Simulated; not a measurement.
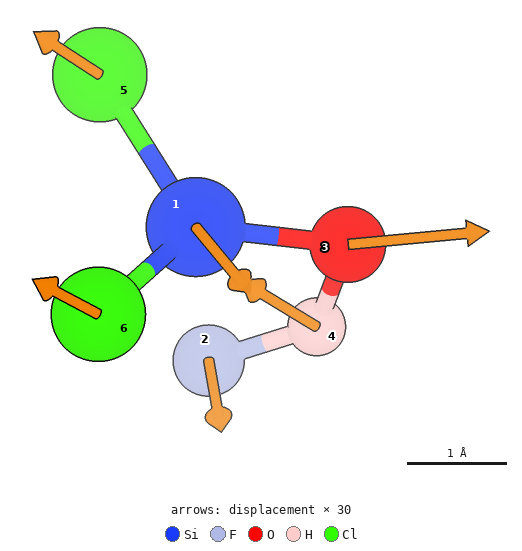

This is a constrained relaxation of SiHOCl₂F. The starting structure is drawn; orange arrows show the displacements, 30 times their true length. The two geometries are superimposed by the best rigid fit.

The picture is a ball-and-stick view, seen from a free direction.

The reaction that was planned forms F2–H4 and breaks Si1–F2, O3–H4 (atoms numbered from 1 in input order).

Level of theory: RKS PBE0-D4/def2-SVP. Set-up: held fixed: the distance between atoms 2 (F) and 4 (H), the distance between atoms 1 (Si) and 2 (F), the distance between atoms 3 (O) and 4 (H), counting from 1; force threshold 0.08 eV/Å; at most 120 steps.

**What happened in the run?**

The atom that moves furthest after the best rigid fit is O3 (0.048 Å). Largest moves by element: O 0.048 Å, Si 0.039 Å, H 0.037 Å, F 0.035 Å, Cl 0.031 Å. Among the contacts that change: Si1–Cl5 1.979 → 2.013 Å, Si1–O3 1.560 → 1.583 Å. Among the angles between lasting bonds that change: Si1–O3–H4 85.0° → 80.0°, Cl5–Si1–Cl6 113.1° → 110.2°. The optimiser took 4 steps. The run took roughly 27 core-seconds on a shared host.
